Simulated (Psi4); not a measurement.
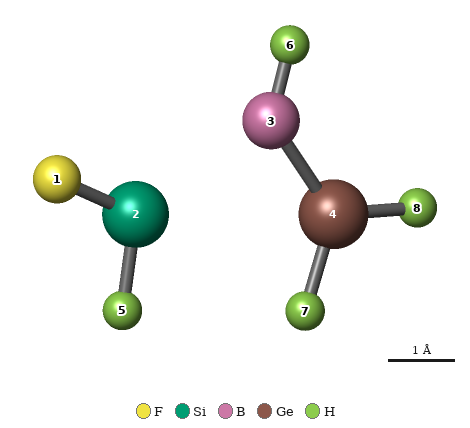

The structure (ball-and-stick view, seen at a tilt; atoms are numbered from 1 in the order of the input). Sticks mark near contacts. Bond lengths as drawn: B–Ge 1.92 Å, B–H 1.19 Å, F–Si 1.59 Å, Ge–H 1.54 Å and H–Si 1.48 Å.

# Single-point calculation of GeBSiH4F

- system: GeBSiH4F
- method: wB97X-V/def2-SVP, RKS (Psi4 1.11)

A bond length was changed on purpose from its optimised value.

Input file (input.in)
```
memory 1.6 GB

molecule m {
  F     -6.10241510    -0.77083251     3.40909805
  Si    -3.17711905    -0.87495642     2.70423021
  B     -0.75607942     0.88760436    -1.61231433
  Ge     2.67774192    -0.00434637    -0.83998326
  H     -1.93330132    -2.13804937     4.86796662
  H     -1.48551371     1.91637126    -3.46651360
  H      3.48352114    -1.33962685     1.61099152
  H      5.04613567     0.45315632    -2.46250211
  units bohr
  symmetry c1
  no_reorient
  no_com
}

set basis def2-SVP
set puream true
set e_convergence 1e-09
set d_convergence 1e-08
set scf_type pk
set dft_radial_points 99
set dft_spherical_points 590

energy("wb97x-v")
print_variables()
```

Launched with:
```bash
psi4 -i input.in -o input.out -n 1
```

The program's output
```
Psi4 1.11 release

   => Loading Basis Set <=

    Name: DEF2-SVP
    Role: ORBITAL
    Keyword: BASIS

         ---------------------------------------------------------
                                   SCF
                              RKS Reference
                        1 Threads,   1525 MiB Core
         ---------------------------------------------------------

  ==> Geometry <==

    Molecular point group: c1
    Full point group: C1

    Geometry (in Bohr), charge = 0, multiplicity = 1:

       Center              X                  Y                   Z               Mass
    ------------   -----------------  -----------------  -----------------  -----------------
         F           -6.102415100000    -0.770832510000     3.409098050000    18.998403162730
         SI          -3.177119050000    -0.874956420000     2.704230210000    27.976926534650
         B           -0.756079420000     0.887604360000    -1.612314330000    11.009305360000
         GE           2.677741920000    -0.004346370000    -0.839983260000    73.921177761000
         H           -1.933301320000    -2.138049370000     4.867966620000     1.007825032230
         H           -1.485513710000     1.916371260000    -3.466513600000     1.007825032230
         H            3.483521140000    -1.339626850000     1.610991520000     1.007825032230
         H            5.046135670000     0.453156320000    -2.462502110000     1.007825032230

  Running in c1 symmetry.

  Rotational constants: A =      0.42578  B =      0.02964  C =      0.02771 [cm^-1]
  Rotational constants: A =  12764.65560  B =    888.45045  C =    830.65474 [MHz]
  Nuclear repulsion =  252.464725830262608

  Charge       = 0
  Multiplicity = 1
  Electrons    = 64
  Nalpha       = 32
  Nbeta        = 32

  ==> Algorithm <==

  SCF Algorithm Type is PK.
  DIIS enabled.
  MOM disabled.
  Fractional occupation disabled.
  Guess Type is SAD.
  Energy threshold   = 1.00e-09
  Density threshold  = 1.00e-08
  Integral threshold = 1.00e-12

  ==> Primary Basis <==

  Basis Set: DEF2-SVP
    Blend: DEF2-SVP
    Number of shells: 44
    Number of basis functions: 98
    Number of Cartesian functions: 104
    Spherical Harmonics?: true
    Max angular momentum: 2

  ==> DFT Potential <==

   => LibXC <=

    Version 7.1.2

   => Composite Functional: WB97X-V <=

    wB97X-V Hyb-GGA Exchange-Correlation Functional

    Deriv               =              1
    GGA                 =           TRUE
    Meta                =          FALSE

    Exchange Hybrid     =           TRUE
    MP2 Hybrid          =          FALSE

   => Exchange-Correlation Functionals <=

    1.0000   wB97X-V range-separated functional

   => Exact (HF) Exchange <=

    0.8330            HF,LR [omega = 0.3000]
    0.1670               HF

   => LibXC Density Thresholds  <==

    XC_HYB_GGA_XC_WB97X_V:  1.00E-14

   => VV10 Non-Local Parameters <=

    VV10 B              =     6.0000E+00
    VV10 C              =     1.0000E-02

   => Molecular Quadrature <=

    Radial Scheme          =       TREUTLER
    Pruning Scheme         =           NONE
    Nuclear Scheme         =       TREUTLER

    Blocking Scheme        =         OCTREE
    BS radius alpha        =              1
    Pruning alpha          =              1
    Radial Points          =             99
    Spherical Points       =            590
    Total Points           =         443276
    Total Blocks           =           3203
    Max Points             =            256
    Max Functions          =             86
    Weights Tolerance      =       1.00E-15

  ==> Integral Setup <==

  Using in-core PK algorithm.
   Calculation information:
      Number of atoms:                   8
      Number of AO shells:              44
      Number of primitives:             92
      Number of atomic orbitals:       104
      Number of basis functions:        98

      Integral cutoff                 1.00e-12
      Number of threads:                 1

  Performing in-core PK
  Using 35305578 doubles for integral storage.
  We computed 363975 shell quartets total.
  Whereas there are 490545 unique shell quartets.

  Computing range-separated integrals for PK
  We computed 363975 wK shell quartets total.
  Whereas there are 490545 wK unique shell quartets.

  ==> DiskJK: Disk-Based J/K Matrices <==

    J tasked:                  Yes
    K tasked:                  Yes
    wK tasked:                 Yes
    Omega:               3.000E-01
    Memory [MiB]:              703
    Schwarz Cutoff:          1E-12

  Cached 50.0% of DFT collocation blocks in 0.402 [GiB].

  Minimum eigenvalue in the overlap matrix is 6.2221307998E-03.
  Reciprocal condition number of the overlap matrix is 1.4550844089E-03.
    Using symmetric orthogonalization.

  ==> Pre-Iterations <==

  SCF Guess: Superposition of Atomic Densities via on-the-fly atomic UHF (no occupation information).

   -------------------------
    Irrep   Nso     Nmo
   -------------------------
     A         98      98
   -------------------------
    Total      98      98
   -------------------------

  ==> Iterations <==

                        Total Energy        Delta E     RMS |[F,P]|

   @RKS iter SAD: -2488.47696233277156   -2.48848e+03   0.00000e+00
   @RKS iter   1: -2491.05073014534219   -2.57377e+00   2.48622e-02 DIIS/ADIIS
   @RKS iter   2: -2465.77929017294673    2.52714e+01   9.51502e-02 DIIS/ADIIS
   @RKS iter   3: -2491.93515200992033   -2.61559e+01   2.02665e-02 DIIS/ADIIS
   @RKS iter   4: -2492.71659266297047   -7.81441e-01   1.37285e-03 DIIS/ADIIS
   @RKS iter   5: -2492.72718490522038   -1.05922e-02   8.31465e-04 DIIS/ADIIS
   @RKS iter   6: -2492.73358634276929   -6.40144e-03   2.41738e-04 DIIS/ADIIS
   @RKS iter   7: -2492.73496240871464   -1.37607e-03   1.24147e-04 DIIS/ADIIS
   @RKS iter   8: -2492.73592890960072   -9.66501e-04   6.33804e-05 DIIS
   @RKS iter   9: -2492.73606852903367   -1.39619e-04   2.84152e-05 DIIS
   @RKS iter  10: -2492.73609724736116   -2.87183e-05   6.44057e-06 DIIS
   @RKS iter  11: -2492.73609874621343   -1.49885e-06   3.59842e-06 DIIS
   @RKS iter  12: -2492.73609903990837   -2.93695e-07   8.59161e-07 DIIS
   @RKS iter  13: -2492.73609906017055   -2.02622e-08   2.25928e-07 DIIS
   @RKS iter  14: -2492.73609906139382   -1.22327e-09   4.38054e-08 DIIS
   @RKS iter  15: -2492.73609906143338   -3.95630e-11   1.31399e-08 DIIS
   @RKS iter  16: -2492.73609906143429   -9.09495e-13   2.92544e-09 DIIS
  Energy and wave function converged.

  ==> Post-Iterations <==

   Electrons on quadrature grid:
      Ntotal   =   64.0000009296 ; deviation = 9.296e-07

    Orbital Energies [Eh]
    ---------------------

    Doubly Occupied:

       1A   -398.510428     2A    -66.235390     3A    -49.784917
       4A    -44.311141     5A    -44.309677     6A    -44.308807
       7A    -24.801629     8A     -6.904636     9A     -6.305108
      10A     -5.489796    11A     -4.481897    12A     -4.478837
      13A     -4.476297    14A     -3.847623    15A     -3.843463
      16A     -3.837380    17A     -1.337568    18A     -1.307539
      19A     -1.305773    20A     -1.304964    21A     -1.304032
      22A     -1.303712    23A     -0.699980    24A     -0.667778
      25A     -0.603162    26A     -0.593271    27A     -0.566711
      28A     -0.551688    29A     -0.448709    30A     -0.416757
      31A     -0.368828    32A     -0.267913

    Virtual:

      33A     -0.041417    34A      0.006525    35A      0.059171
      36A      0.072425    37A      0.141991    38A      0.156562
      39A      0.186652    40A      0.210774    41A      0.237273
      42A      0.287508    43A      0.301370    44A      0.346962
      45A      0.378052    46A      0.403378    47A      0.438449
      48A      0.454213    49A      0.458500    50A      0.474651
      51A      0.479930    52A      0.501903    53A      0.525362
      54A      0.540414    55A      0.566812    56A      0.574173
      57A      0.585257    58A      0.610243    59A      0.613857
      60A      0.623074    61A      0.671295    62A      0.762573
      63A      0.807128    64A      0.864980    65A      0.914082
      66A      0.964010    67A      1.047680    68A      1.124931
      69A      1.262213    70A      1.313525    71A      1.323284
      72A      1.326958    73A      1.378288    74A      1.485505
      75A      1.526847    76A      1.609918    77A      1.619634
      78A      1.675310    79A      1.679651    80A      1.683653
      81A      1.813095    82A      1.884298    83A      1.928461
      84A      1.947995    85A      2.037417    86A      2.168743
      87A      2.170208    88A      2.518232    89A      2.568412
      90A      2.658415    91A      2.700606    92A      2.792671
      93A      2.862146    94A      3.131803    95A      3.136149
      96A      3.203511    97A      3.230918    98A      3.595458

    Final Occupation by Irrep:
              A
    DOCC [    32 ]
    NA   [    32 ]
    NB   [    32 ]

  @RKS Final Energy: -2492.73609906143429

   => Energetics <=

    Nuclear Repulsion Energy =            252.4647258302626085
    One-Electron Energy =               -3972.4700321760942643
    Two-Electron Energy =                1315.3731414250371472
    DFT Exchange-Correlation Energy =     -88.3688383884849884
    Empirical Dispersion Energy =           0.0000000000000000
    VV10 Nonlocal Energy =                  0.2649042478456980
    Total Energy =                      -2492.7360990614342882

Computation Completed

Properties will be evaluated at   0.000000,   0.000000,   0.000000 [a0]

Properties computed using the SCF density matrix

 Multipole Moments:

 ------------------------------------------------------------------------------------
     Multipole            Electronic (a.u.)      Nuclear  (a.u.)        Total (a.u.)
 ------------------------------------------------------------------------------------

 L = 1.  Multiply by 2.5417464519 to convert [e a0] to [Debye]
 Dipole X            :         12.0654863          -12.3832165           -0.3177302
 Dipole Y            :         15.6203049          -15.9960932           -0.3757882
 Dipole Z            :        -33.2923344           34.1500118            0.8576775
 Magnitude           :                                                    0.9888275

 ------------------------------------------------------------------------------------

	total time  =        137 seconds =       2.28 minutes

  Variable Map:
  ----------------------------------------------------------------------------
  "CURRENT ENERGY"              =>   -2492.736099061434
  "CURRENT REFERENCE ENERGY"    =>   -2492.736099061434
  "DD SOLVATION ENERGY"         =>       0.000000000000
  "DFT FUNCTIONAL TOTAL ENERGY" =>   -2492.736099061434
  "DFT TOTAL ENERGY"            =>   -2492.736099061434
  "DFT VV10 ENERGY"             =>       0.264904247846
  "DFT XC ENERGY"               =>     -88.368838388485
  "GRID ELECTRONS ALPHA"        =>      32.000000464782
  "GRID ELECTRONS BETA"         =>      32.000000464782
  "GRID ELECTRONS TOTAL"        =>      64.000000929564
  "NUCLEAR REPULSION ENERGY"    =>     252.464725830263
  "ONE-ELECTRON ENERGY"         =>   -3972.470032176094
  "PCM POLARIZATION ENERGY"     =>       0.000000000000
  "PE ENERGY"                   =>       0.000000000000
  "SCF ITERATION ENERGY"        =>   -2492.736099061434
  "SCF ITERATIONS"              =>      16.000000000000
  "SCF TOTAL ENERGY"            =>   -2492.736099061434
  "TWO-ELECTRON ENERGY"         =>    1315.373141425037
  "XC GRID RADIAL POINTS"       =>      99.000000000000
  "XC GRID SPHERICAL POINTS"    =>     590.000000000000
  "XC GRID TOTAL POINTS"        =>  443276.000000000000

  Array Variable Map:
  ----------------------------------------------------------------------------
  "CURRENT DIPOLE"              =>      -0.317730169786 ... 0.857677475356 1 by 3
  "SCF DIPOLE"                  =>      -0.317730169786 ... 0.857677475356 1 by 3
  "SCF TOTAL ENERGIES"          =>   -2488.476962332772 ... -2492.736099061434 1 by 17

    Psi4 run time: 0:02:17.01
```

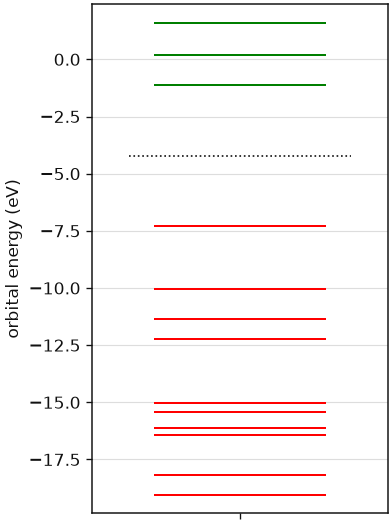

Orbital energies near the frontier; the dotted line parts filled from empty levels, and levels within 0.02 eV of each other stand side by side. Highest filled −7.29 eV, lowest empty −1.13 eV, 6.16 eV apart.

Key numbers

```csv
quantity,value
outcome,converged
total energy,−2492.736099 hartree
basis functions,98
HOMO,−7.29 eV
LUMO,−1.13 eV
dipole moment,2.51 D
hardware,"1 thread of Intel Xeon (Granite Rapids), 12 GiB of memory available, shared host"
wall time,2.3 min
peak memory,0.93 GiB
```
